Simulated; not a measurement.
**Li on Ta(110): change of the work function**

Wanted: Δφ(θ) for Li/Ta(110), starting from the top site.

Program: an electronic-structure code. Level of theory: plane-wave DFT, PBE-D3(BJ), built-in PAW. Results are calculated unless marked as measured.

## (1) The structure

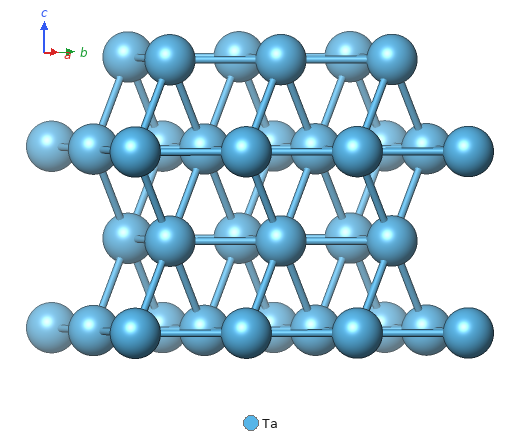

The cell as given, from the side, with the c axis up (tantalum blue). 2×3×1 cells are drawn. Some periodic images of atoms are drawn too.

The cell holds 4 atoms: 4 Ta. Its edges and angles: a = 2.867 Å, b = 2.867 Å, c = 25.022 Å, α = 90.0°, β = 90.0°, γ = 70.5°. Vacuum lies along c.

Coordinates:

```cif
data_structure
_symmetry_space_group_name_H-M 'P 1'
_symmetry_Int_Tables_number 1
_cell_length_a 2.8665
_cell_length_b 2.8665
_cell_length_c 25.0216
_cell_angle_alpha 90.000
_cell_angle_beta 90.000
_cell_angle_gamma 70.529
_cell_volume 193.85
loop_
_atom_site_label
_atom_site_type_symbol
_atom_site_fract_x
_atom_site_fract_y
_atom_site_fract_z
_atom_site_occupancy
Ta1 Ta 0.00000 0.00000 0.35969 1
Ta2 Ta 0.50000 0.50000 0.45323 1
Ta3 Ta 0.00000 0.00000 0.54677 1
Ta4 Ta 0.50000 0.50000 0.64031 1
```

## (2) The clean slab

The bare slab comes first, as the zero from which every change is counted. The two lowest layers are held at bulk places and the upper ones relax. The dipole correction removes the false field that a one-sided slab makes across the periodic vacuum, so each face gets a flat vacuum level of its own.

input.yaml

```yaml
crystal:
  lattice:
    - [2.3405234457, -1.655, 0.0]
    - [2.3405234457, 1.655, 0.0]
    - [0.0, 0.0, 25.0215703372]
  atoms:
    - { symbol: Ta, position: [0.0, 0.0, 0.3596896549] }
    - { symbol: Ta, position: [0.5, 0.5, 0.453229885] }
    - { symbol: Ta, position: [0.0, 0.0, 0.546770115] }
    - { symbol: Ta, position: [0.5, 0.5, 0.6403103451] }
kpoints:
  mp_grid: { grid: [11, 11, 1] }
hamiltonian:
  xc: pbe
  dispersion: d3bj
scf:
  occupations: { method: fermi_dirac, width: 0.1 }
  convergence: { dr2_threshold: 1.0e-08 }
efield:
  axis: 3
  dipole_correction: true
  ramp_position: 0.97
  ramp_width: 0.06
relax:
  f_tol: 0.02
  max_steps: 60
  constraints: [{ sites: [0, 1] }]
output:
  write_potential: true
  write_density: true
  volumetric_format: npy
```

Command:

```sh
> dft run input.yaml --threads 4 --pin off --max-ram 6144MiB --backend cpu --events-out ev --progress --plain --runs-dir out
```

Numbers of over 12 decimals in the logs are rounded to 6 here.

The program printed:

```text
Engine: dft, aarch64-unknown-linux-gnu
Pseudopotentials: kind: paw
Pseudopotential: Ta, paw, valence charge 13, recommended cutoff 420 eV (normal), Ta.paw
Functional definition: PBE
  parameter kappa = 0.804
  parameter beta = 0.066725
  exchange = pbe_x(kappa = kappa, mu = beta*pi^2/3)
  correlation = pbe_c(beta = beta)
Crystal: 4 atoms, lattice volume = 193.845 Å³
Basis set: ecut = 420 eV, 3793 PW (Γ), exchange–correlation on 40×40×360 points (8 copies of the dense FFT grid, shifted against one another)
Bands: 32, of which v1, the nominal top of the filled ones, is band 26 counted from 1 (25 counted from 0)
Symmetry: 4 space group operations
k-points: 36 of 121
Non-local potential: Ta, projectors of the file, l = 0: 3, l = 1: 2, l = 2: 2, l = 3: 1
PAW form: soft (Blöchl's): semilocal exchange-correlation on the pseudo side does not see the compensation charge
PAW one-centre angular grid: Ta, 590 points (default); XC on 64 Gauss nodes
Initial density: superposition of atomic densities (neutral atoms: chi_scale 0, normalization atom), corrected by the library's trained network
Initial wavefunctions: pseudopotential atomic-orbital guess
Functional: x = pbe(κ = 0.804, μ = 0.219515), c = pbe(β = 0.066725)
SCF iter   1: F=—  HF=-39728.703742 eV  |F-HF|=—  |Δ(HF+E_count)|=         —  Δρ=5.74e-3  dr2=1.29e0  ethr=1.77e-3  p=0.000 e·Å  D=2.87e-15 V/Å  ΔV_dip=-0.00 eV  dr2_dipole=4.39e-7  V_vac-E_F(+/−)=4.99/4.99 eV  ⟨swp⟩=7.2  Hψ=5576  notcnv=0
efield: sawtooth ramp at fractional position 0.9700 (set: `efield.ramp_position`, or a place that a band, a saddle search or an elastic batch's reference lends), width 0.0600; the density the first Hamiltonian is built on has a dipole p = 0.000 e·Å; the dipole correction subtracts the counter field D = 2.87e-15 V/Å, which shifts the + side's vacuum level by -0.00 eV against the − side's; the planar-averaged density in the ramp window peaks in size at 1.7e-5 e/Å³
preconditioner: auto → LDOS  [metal: Δε(μ)=0.046 eV  Ē_g=3.857 eV  σ=0.100 eV  W_gap=0.12  n_scr=16 (ndim 8)  ℏωp=11.9 eV  f_vac=0.544  D(μ)=5.13/eV (n_scr^D=16)  β→1.0]
SCF iter   2: F=—  HF=-39728.660831 eV  |F-HF|=—  |Δ(HF+E_count)|=   4.29e-2  Δρ=1.67e-3  dr2=2.11e-2  ethr=1.77e-3  p=0.000 e·Å  D=8.43e-6 V/Å  ΔV_dip=-0.00 eV  dr2_dipole=7.31e-7  V_vac-E_F(+/−)=4.81/4.81 eV  ⟨swp⟩=1.6  Hψ=1466  notcnv=0
SCF iter   3: F=—  HF=-39728.661284 eV  |F-HF|=—  |Δ(HF+E_count)|=   4.53e-4  Δρ=4.43e-4  dr2=2.61e-3  ethr=4.06e-5  p=-0.000 e·Å  D=-7.82e-7 V/Å  ΔV_dip=0.00 eV  dr2_dipole=1.41e-8  V_vac-E_F(+/−)=4.83/4.83 eV  ⟨swp⟩=2.1  Hψ=1567  notcnv=0
SCF iter   4: F=—  HF=-39728.661296 eV  |F-HF|=—  |Δ(HF+E_count)|=   1.19e-5  Δρ=1.28e-4  dr2=3.01e-5  ethr=5.02e-6  p=-0.000 e·Å  D=-7.56e-7 V/Å  ΔV_dip=0.00 eV  dr2_dipole=4.80e-10  V_vac-E_F(+/−)=4.82/4.82 eV  ⟨swp⟩=2.1  Hψ=1523  notcnv=0
SCF iter   5: F=—  HF=-39728.661299 eV  |F-HF|=—  |Δ(HF+E_count)|=   3.08e-6  Δρ=3.69e-5  dr2=2.38e-6  ethr=5.78e-8  p=-0.000 e·Å  D=-7.73e-7 V/Å  ΔV_dip=0.00 eV  dr2_dipole=1.96e-11  V_vac-E_F(+/−)=4.82/4.82 eV  ⟨swp⟩=3.1  Hψ=2302  notcnv=0
SCF iter   6: F=—  HF=-39728.661180 eV  |F-HF|=—  |Δ(HF+E_count)|=   1.19e-4  Δρ=1.37e-5  dr2=8.21e-7  ethr=4.58e-9  p=-0.000 e·Å  D=-2.30e-7 V/Å  ΔV_dip=0.00 eV  dr2_dipole=2.75e-12  V_vac-E_F(+/−)=4.82/4.82 eV  ⟨swp⟩=2.4  Hψ=2082  notcnv=0
SCF iter   7: F=—  HF=-39728.661180 eV  |F-HF|=—  |Δ(HF+E_count)|=   1.32e-7  Δρ=3.01e-6  dr2=2.00e-8  ethr=1.58e-9  p=-0.000 e·Å  D=-1.70e-7 V/Å  ΔV_dip=0.00 eV  dr2_dipole=8.98e-13  V_vac-E_F(+/−)=4.82/4.82 eV  ⟨swp⟩=2.3  Hψ=1940  notcnv=0
SCF iter   8: F=-39728.661180 eV  HF=-39728.661180 eV  |F-HF|=6.36e-9  |Δ(HF+E_count)|=   5.46e-8  Δρ=8.65e-7  dr2=2.50e-9  ethr=1.92e-11  p=-0.000 e·Å  D=-6.89e-8 V/Å  ΔV_dip=0.00 eV  dr2_dipole=8.68e-14  V_vac-E_F(+/−)=4.82/4.82 eV  ⟨swp⟩=10.8  Hψ=8617  notcnv=0
SCF 1 converged in 8 iterations: F = -39728.661180 eV  dr2 = 2.50e-9
  greatest PAW one-centre occupation: 0.999 electrons in one spin orbital (limit 2), on the Ta atom at site 3 (counted from 0), in its partial waves of l = 0
relax step   1: F+E_penalty+E_count = -39728.66117981 eV  Δ(F+E_penalty+E_count) = +0.000e0 eV  max|allowed force component| = 5.566e-1 eV/Å  Δτ_max = 0.0000 Å  (8 SCF iters, accepted)
Initial density: handed on by an earlier stage of this run
Initial wavefunctions: those handed on with the density
iter 1 solved again at ethr=2.87e-3 eV; its pass at ethr=3.10e-3 eV (dr2=1.49e0 eV) is discarded
SCF iter   1: F=—  HF=-39728.772473 eV  |F-HF|=—  |Δ(HF+E_count)|=         —  Δρ=9.92e-3  dr2=1.25e0  ethr=2.87e-3  p=0.000 e·Å  D=6.92e-7 V/Å  ΔV_dip=-0.00 eV  dr2_dipole=3.82e-2  V_vac-E_F(+/−)=4.85/4.85 eV  ⟨swp⟩=1.0  Hψ=4652  notcnv=0
efield: sawtooth ramp at fractional position 0.9700 (set: `efield.ramp_position`, or a place that a band, a saddle search or an elastic batch's reference lends), width 0.0600; the density the first Hamiltonian is built on has a dipole p = 0.000 e·Å; the dipole correction subtracts the counter field D = 6.92e-7 V/Å, which shifts the + side's vacuum level by -0.00 eV against the − side's; the planar-averaged density in the ramp window peaks in size at 8.3e-6 e/Å³
preconditioner: auto → LDOS  [metal: Δε(μ)=0.017 eV  Ē_g=3.962 eV  σ=0.100 eV  W_gap=0.04  n_scr=16 (ndim 8)  ℏωp=11.9 eV  f_vac=0.554  D(μ)=4.69/eV (n_scr^D=16)  β→1.0]
SCF iter   2: F=—  HF=-39728.709717 eV  |F-HF|=—  |Δ(HF+E_count)|=   6.28e-2  Δρ=5.43e-3  dr2=2.94e-1  ethr=2.40e-3  p=0.014 e·Å  D=1.30e-2 V/Å  ΔV_dip=-0.32 eV  dr2_dipole=2.03e-4  V_vac-E_F(+/−)=4.49/4.81 eV  ⟨swp⟩=2.9  Hψ=1799  notcnv=0
SCF iter   3: F=—  HF=-39728.682685 eV  |F-HF|=—  |Δ(HF+E_count)|=   2.70e-2  Δρ=1.76e-3  dr2=3.02e-2  ethr=5.66e-4  p=0.006 e·Å  D=5.49e-3 V/Å  ΔV_dip=-0.14 eV  dr2_dipole=1.67e-3  V_vac-E_F(+/−)=4.69/4.83 eV  ⟨swp⟩=2.9  Hψ=2149  notcnv=0
SCF iter   4: F=—  HF=-39728.678663 eV  |F-HF|=—  |Δ(HF+E_count)|=   4.02e-3  Δρ=3.86e-4  dr2=6.24e-4  ethr=5.81e-5  p=0.006 e·Å  D=5.95e-3 V/Å  ΔV_dip=-0.15 eV  dr2_dipole=1.76e-6  V_vac-E_F(+/−)=4.68/4.83 eV  ⟨swp⟩=2.7  Hψ=1995  notcnv=0
SCF iter   5: F=—  HF=-39728.678814 eV  |F-HF|=—  |Δ(HF+E_count)|=   1.51e-4  Δρ=1.25e-4  dr2=4.95e-5  ethr=1.20e-6  p=0.006 e·Å  D=5.73e-3 V/Å  ΔV_dip=-0.14 eV  dr2_dipole=1.33e-6  V_vac-E_F(+/−)=4.68/4.82 eV  ⟨swp⟩=2.2  Hψ=1637  notcnv=0
SCF iter   6: F=—  HF=-39728.678822 eV  |F-HF|=—  |Δ(HF+E_count)|=   8.31e-6  Δρ=3.75e-5  dr2=1.55e-5  ethr=9.53e-8  p=0.006 e·Å  D=5.44e-3 V/Å  ΔV_dip=-0.14 eV  dr2_dipole=4.09e-6  V_vac-E_F(+/−)=4.69/4.82 eV  ⟨swp⟩=2.7  Hψ=2062  notcnv=0
[...]
preconditioner: auto → LDOS  [metal: Δε(μ)=0.042 eV  Ē_g=3.880 eV  σ=0.100 eV  W_gap=0.10  n_scr=16 (ndim 8)  ℏωp=11.9 eV  f_vac=0.553  D(μ)=5.15/eV (n_scr^D=16)  β→1.0]
SCF iter   2: F=—  HF=-39728.701981 eV  |F-HF|=—  |Δ(HF+E_count)|=   8.81e-3  Δρ=2.21e-3  dr2=2.92e-2  ethr=3.79e-4  p=0.002 e·Å  D=1.59e-3 V/Å  ΔV_dip=-0.04 eV  dr2_dipole=1.09e-3  V_vac-E_F(+/−)=4.79/4.83 eV  ⟨swp⟩=2.0  Hψ=2009  notcnv=0
SCF iter   3: F=—  HF=-39728.698267 eV  |F-HF|=—  |Δ(HF+E_count)|=   3.71e-3  Δρ=7.14e-4  dr2=4.29e-3  ethr=5.62e-5  p=0.004 e·Å  D=3.49e-3 V/Å  ΔV_dip=-0.09 eV  dr2_dipole=4.19e-5  V_vac-E_F(+/−)=4.74/4.83 eV  ⟨swp⟩=2.4  Hψ=2092  notcnv=0
SCF iter   4: F=—  HF=-39728.697521 eV  |F-HF|=—  |Δ(HF+E_count)|=   7.46e-4  Δρ=1.78e-4  dr2=1.57e-4  ethr=8.24e-6  p=0.003 e·Å  D=2.94e-3 V/Å  ΔV_dip=-0.07 eV  dr2_dipole=1.19e-5  V_vac-E_F(+/−)=4.75/4.83 eV  ⟨swp⟩=2.8  Hψ=1945  notcnv=0
SCF iter   5: F=—  HF=-39728.697534 eV  |F-HF|=—  |Δ(HF+E_count)|=   1.34e-5  Δρ=4.67e-5  dr2=1.14e-5  ethr=3.01e-7  p=0.003 e·Å  D=2.70e-3 V/Å  ΔV_dip=-0.07 eV  dr2_dipole=4.41e-9  V_vac-E_F(+/−)=4.76/4.83 eV  ⟨swp⟩=2.1  Hψ=1782  notcnv=0
SCF iter   6: F=—  HF=-39728.697531 eV  |F-HF|=—  |Δ(HF+E_count)|=   3.12e-6  Δρ=1.45e-5  dr2=8.41e-7  ethr=2.18e-8  p=0.003 e·Å  D=2.69e-3 V/Å  ΔV_dip=-0.07 eV  dr2_dipole=8.98e-8  V_vac-E_F(+/−)=4.76/4.83 eV  ⟨swp⟩=2.3  Hψ=1881  notcnv=0
SCF iter   7: F=—  HF=-39728.697408 eV  |F-HF|=—  |Δ(HF+E_count)|=   1.23e-4  Δρ=4.78e-6  dr2=8.41e-8  ethr=1.62e-9  p=0.003 e·Å  D=2.66e-3 V/Å  ΔV_dip=-0.07 eV  dr2_dipole=3.27e-9  V_vac-E_F(+/−)=4.76/4.83 eV  ⟨swp⟩=2.7  Hψ=2081  notcnv=0
SCF iter   8: F=-39728.697408 eV  HF=-39728.697408 eV  |F-HF|=1.17e-8  |Δ(HF+E_count)|=   2.38e-8  Δρ=1.46e-6  dr2=6.00e-9  ethr=1.92e-11  p=0.003 e·Å  D=2.67e-3 V/Å  ΔV_dip=-0.07 eV  dr2_dipole=8.96e-11  V_vac-E_F(+/−)=4.76/4.83 eV  ⟨swp⟩=11.1  Hψ=8978  notcnv=0
SCF 3 converged in 8 iterations: F = -39728.697408 eV  dr2 = 6.00e-9
relax step   3: F+E_penalty+E_count = -39728.69740822 eV  Δ(F+E_penalty+E_count) = -1.870e-2 eV  max|allowed force component| = 9.193e-2 eV/Å  Δτ_max = 0.0407 Å  (8 SCF iters, accepted)
[...]
relax step   4: F+E_penalty+E_count = -39728.69758430 eV  Δ(F+E_penalty+E_count) = -1.761e-4 eV  max|allowed force component| = 4.419e-2 eV/Å  Δτ_max = 0.0275 Å  (8 SCF iters, accepted)
SCF iter   1: F=—  HF=-39728.698835 eV  |F-HF|=—  |Δ(HF+E_count)|=         —  Δρ=1.04e-3  dr2=2.80e-2  ethr=5.61e-4  p=0.003 e·Å  D=2.65e-3 V/Å  ΔV_dip=-0.07 eV  dr2_dipole=5.07e-3  V_vac-E_F(+/−)=4.76/4.83 eV  ⟨swp⟩=2.1  Hψ=1900  notcnv=0
efield: sawtooth ramp at fractional position 0.9700 (set: `efield.ramp_position`, or a place that a band, a saddle search or an elastic batch's reference lends), width 0.0600; the density the first Hamiltonian is built on has a dipole p = 0.003 e·Å; the dipole correction subtracts the counter field D = 2.65e-3 V/Å, which shifts the + side's vacuum level by -0.07 eV against the − side's; the planar-averaged density in the ramp window peaks in size at 6.4e-6 e/Å³
preconditioner: auto → LDOS  [metal: Δε(μ)=0.046 eV  Ē_g=3.885 eV  σ=0.100 eV  W_gap=0.11  n_scr=16 (ndim 8)  ℏωp=11.9 eV  f_vac=0.551  D(μ)=5.11/eV (n_scr^D=16)  β→1.0]
SCF iter   2: F=—  HF=-39728.698249 eV  |F-HF|=—  |Δ(HF+E_count)|=   5.86e-4  Δρ=2.62e-4  dr2=4.83e-4  ethr=5.39e-5  p=0.003 e·Å  D=3.25e-3 V/Å  ΔV_dip=-0.08 eV  dr2_dipole=2.38e-9  V_vac-E_F(+/−)=4.74/4.82 eV  ⟨swp⟩=1.0  Hψ=1440  notcnv=0
SCF iter   3: F=—  HF=-39728.698194 eV  |F-HF|=—  |Δ(HF+E_count)|=   5.49e-5  Δρ=1.32e-4  dr2=2.07e-4  ethr=9.30e-7  p=0.003 e·Å  D=2.76e-3 V/Å  ΔV_dip=-0.07 eV  dr2_dipole=2.91e-5  V_vac-E_F(+/−)=4.76/4.82 eV  ⟨swp⟩=2.8  Hψ=2124  notcnv=0
SCF iter   4: F=—  HF=-39728.698185 eV  |F-HF|=—  |Δ(HF+E_count)|=   8.58e-6  Δρ=4.91e-5  dr2=3.78e-5  ethr=3.99e-7  p=0.003 e·Å  D=2.80e-3 V/Å  ΔV_dip=-0.07 eV  dr2_dipole=2.97e-6  V_vac-E_F(+/−)=4.76/4.83 eV  ⟨swp⟩=1.8  Hψ=1442  notcnv=0
SCF iter   5: F=—  HF=-39728.698175 eV  |F-HF|=—  |Δ(HF+E_count)|=   9.94e-6  Δρ=1.19e-5  dr2=2.26e-6  ethr=7.27e-8  p=0.003 e·Å  D=2.78e-3 V/Å  ΔV_dip=-0.07 eV  dr2_dipole=4.67e-7  V_vac-E_F(+/−)=4.76/4.83 eV  ⟨swp⟩=1.3  Hψ=1254  notcnv=0
SCF iter   6: F=—  HF=-39728.698054 eV  |F-HF|=—  |Δ(HF+E_count)|=   1.21e-4  Δρ=2.41e-6  dr2=5.53e-8  ethr=4.35e-9  p=0.003 e·Å  D=2.76e-3 V/Å  ΔV_dip=-0.07 eV  dr2_dipole=2.29e-9  V_vac-E_F(+/−)=4.76/4.83 eV  ⟨swp⟩=2.2  Hψ=1669  notcnv=0
SCF iter   7: F=-39728.698054 eV  HF=-39728.698054 eV  |F-HF|=2.84e-9  |Δ(HF+E_count)|=   1.64e-8  Δρ=8.38e-7  dr2=2.98e-9  ethr=1.92e-11  p=0.003 e·Å  D=2.75e-3 V/Å  ΔV_dip=-0.07 eV  dr2_dipole=4.84e-11  V_vac-E_F(+/−)=4.76/4.83 eV  ⟨swp⟩=11.1  Hψ=9107  notcnv=0
SCF 5 converged in 7 iterations: F = -39728.698054 eV  dr2 = 2.98e-9
relax step   5: F+E_penalty+E_count = -39728.69805434 eV  Δ(F+E_penalty+E_count) = -4.700e-4 eV  max|allowed force component| = 1.565e-3 eV/Å  Δτ_max = 0.0148 Å  (7 SCF iters, accepted)
NSCF: frozen V_eff on 36 k-points
the band table was solved once a step of the walk had ended and its energy, with any forces and stress, was formed, with the checks that follow a solve (5942 applications of the Hamiltonian). They found nothing against the state; the energy, forces and stress were not computed again (output.eigenvalues in the input reference)
SCF converged after 7 iterations
Free energy (F): -39728.698054 eV
Harris-Foulkes:  -39728.698054 eV  (|F-HF|=2.84e-9)
Internal energy: -39728.526910 eV  (E = F + TS)
E sigma→0 (E₀):  -39728.612482 eV
Entropy (-TS):   -0.171145 eV (-42.786 meV/atom)
Fermi energy:    4.105969 eV
Dipole field:    D = 0.002755 V/Å  (p = 0.002952 e·Å, saw-weighted, corrected)
Work function:   Φ+ = 4.7565 eV   Φ− = 4.8254 eV
Levels:          The Fermi level and band energies are counted from a zero that moves with the ramp; work functions are not
--- Per-component energies (eV) ---
  E_band       = -1175.884434
  E_kinetic    = 1458.816433
  E_local      = -56101.221494  (includes V_loc(G=0)·N_el)
  E_nonlocal   = 60.011433
  E_hartree    = 27334.641718
  E_xc         = -870.452392
  E_vxc        = -811.668113  (∫ρ·V_xc dr)
  E_paw        = -33586.091685  (= ΣΔE_a)
  E_vpaw       = -451.119195  (= ΣTr[D̂ρ^β])
  E_aug_tail   = 0.000572  (compensation charges beyond the density's cutoff)
  E_efield     = 0.000004  (sawtooth field / dipole correction)
  E_vefield    = 0.006208  (∫n·V_field dr)
  E_ewald      = 21977.678889
  E_disp       = -1.910388  (pairwise vdW)
  E_smearing   = -0.171145  (= −TS)
  E_closure    = 0.000000  (closes the sum)
  Σ components = -39728.698054   (vs F -39728.698054, Δ=0.00e0)
--- Forces (eV/Å), atoms counted from 1 ---
  atom   1  Ta     0.00000000     0.00000000     0.55980910
  atom   2  Ta     0.00000000     0.00000000    -0.55869252
  atom   3  Ta     0.00000000     0.00000000     0.00042759
  atom   4  Ta     0.00000000     0.00000000    -0.00156468
  max |Σ_I F_I| component: 2.05e-5 eV/Å
--- Band table (eV; the first three rows and the last of 36) ---
  k-point 0: bands = [... 22 lower, 3.5967, 3.7864, 3.9038, 4.4707, 4.5590, 4.7248, 5.0330, 5.4187, ... 2 higher]
  k-point 1: bands = [... 22 lower, 3.5012, 3.7607, 3.8939, 4.2123, 4.4701, 4.8023, 5.0498, 5.1679, ... 2 higher]
  k-point 2: bands = [... 22 lower, 3.3219, 3.5721, 3.7213, 3.8586, 4.0774, 4.3273, 5.3683, 5.5137, ... 2 higher]
  k-point 35: bands = [... 22 lower, 2.7355, 3.3353, 3.9133, 5.4500, 5.6014, 6.2736, 6.5911, 6.8545, ... 2 higher]
--- Relaxed structure (5 steps of the walk, 5 accepted, 0 SCFs on fresh bases) ---
  F+E_penalty+E_count = -39728.69805434 eV   max|allowed force component| = 1.565e-3 eV/Å
  atoms:
    - { symbol: Ta, position: [0.0, 0.0, 0.3596896549] }
    - { symbol: Ta, position: [0.5, 0.5, 0.453230] }
    - { symbol: Ta, position: [0.0, 0.0, 0.545504] }
    - { symbol: Ta, position: [0.5, 0.5, 0.634660] }
```

Elapsed: 23 s, on 4 threads of Arm Neoverse V1, shared host; peak memory 0.55 GiB.

The steps of the relaxation:

```csv
step,energy less that of the first step (eV),largest force component (eV/Å)
1,0.0000,0.5566
2,-0.0175,0.5943
3,-0.0362,0.0919
4,-0.0364,0.0442
5,-0.0369,0.0016
```

Forces are held to the 4 operations that the run works with; a distortion that breaks them can't arise in this run.

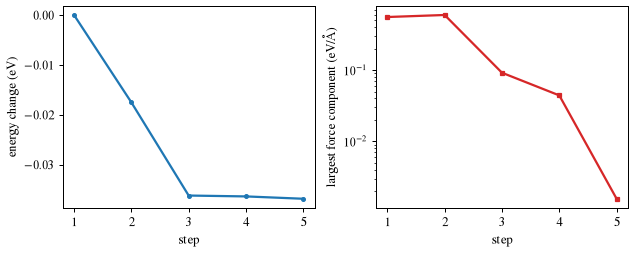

Energy and largest force along the relaxation.

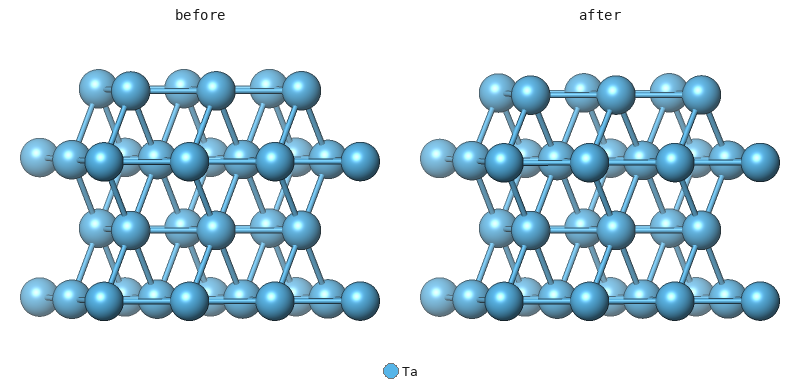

The structure before and after the relaxation, drawn at the same scale.

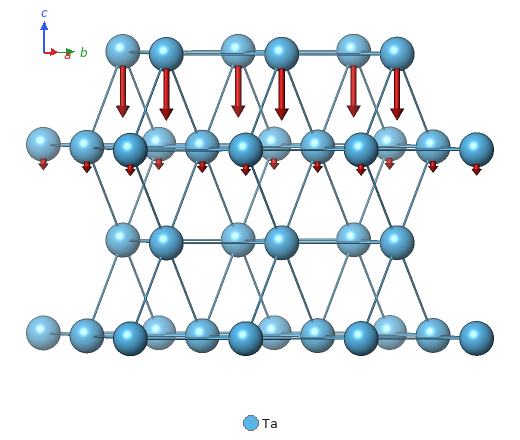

Displacements in the relaxation, exaggerated; the longest in the cell stands for 0.14 Å. 2×3×1 cells are drawn. Some periodic images of atoms are drawn too.

The atoms that moved most (Å):

```csv
atom,dx,dy,dz,length
Ta4,0.000,0.000,-0.141,0.141
Ta3,0.000,0.000,-0.032,0.032
```

Final coordinates:

```xyz
4
Lattice="2.3405 -1.6550 0.0000 2.3405 1.6550 0.0000 0.0000 0.0000 25.0216" Properties=species:S:1:pos:R:3
Ta    0.0000    0.0000    9.0000
Ta    2.3405    0.0000   11.3405
Ta    0.0000    0.0000   13.6494
Ta    2.3405    0.0000   15.8802
```

Numbers from this step:

```yaml
energy_at_zero_smearing: -39728.6125 eV
work_function_upper_face: 4.756 eV
work_function_lower_face: 4.825 eV
dipole_along_the_normal: 0.002952 e·Å
step_between_the_vacuum_levels: -0.06894 eV
```

Running mean over 2.341 Å of the planar mean; the ramp of the sawtooth is left out. Electron's electrostatic potential energy less the Fermi level against z:

```csv
z (Å),electron's electrostatic potential energy less the Fermi level (eV)
4,4.82
5,4.81
6,4.63
7,2.96
8,-5.20
9,-10.1
10,-10.0
11,-9.99
12,-10.2
13,-10.2
14,-10.4
15,-11.0
16,-10.1
17,-4.03
18,3.34
19,4.61
20,4.74
21,4.76
```

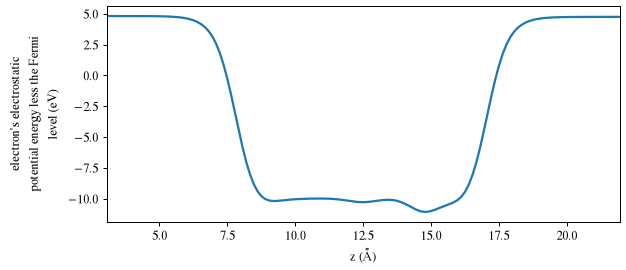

Electron's electrostatic potential energy less the Fermi level against z.

The relaxation took 5 steps and lowered the energy by 0.037 eV; the largest force on the free atoms ends at 0.0016 eV/Å.

The work function of the upper face is 4.76 eV.

(Continued in part 2 of 4.)

[Logs are printed without paths, hosts, clocks, repeated set-up lines and the standing remarks that a program may print on its own settings, such as how far it seeks lower states.]

[Hosts, paths, dates, database ids (printed as entryN), source tags and the programs' standing remarks are cut or masked in the printed files.]

[Maps of the electrostatic potential energy from the program leave out the sawtooth potential of an applied field or a dipole correction, so their vacuum need not be flat; planar profiles and work functions include it.]
